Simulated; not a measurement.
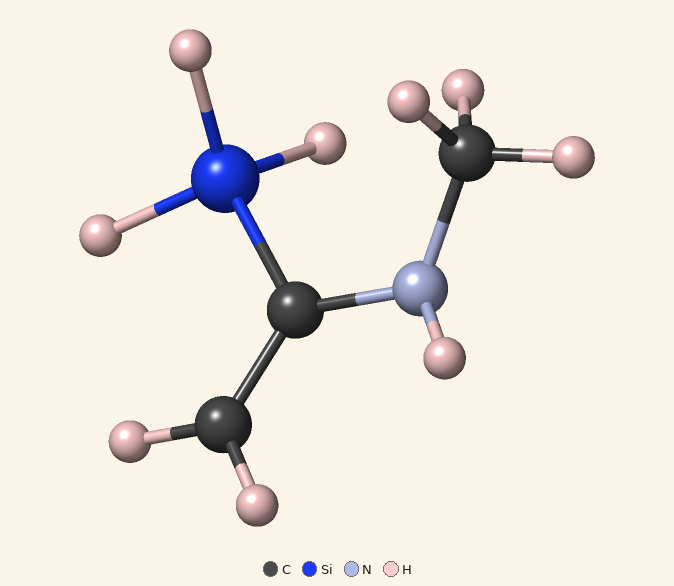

Simulated data, not a measurement (program: the program).

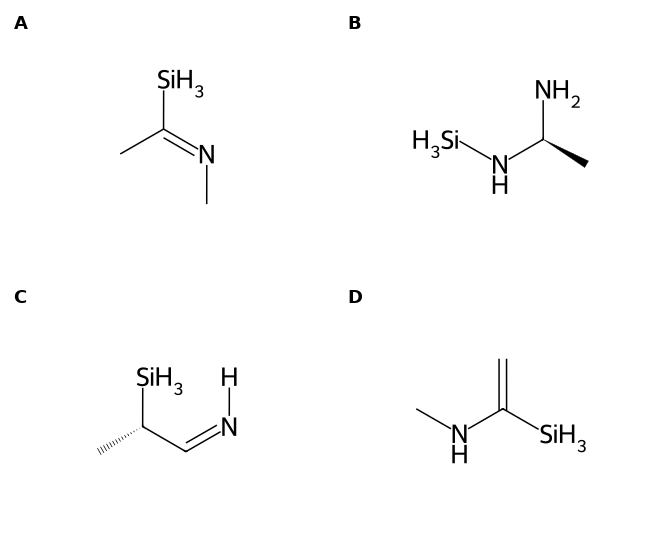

Question: Which structural formula matches the 3D model?

Answer: D, `C=C([SiH3])NC`.

Timing: 4 timed runs behind this (inputs of 14 to 15 atoms) took 19 to 63 s of wall time each, on 4 threads of Arm Neoverse V1. The hosts were shared, so the times are rough. The program was a development build.
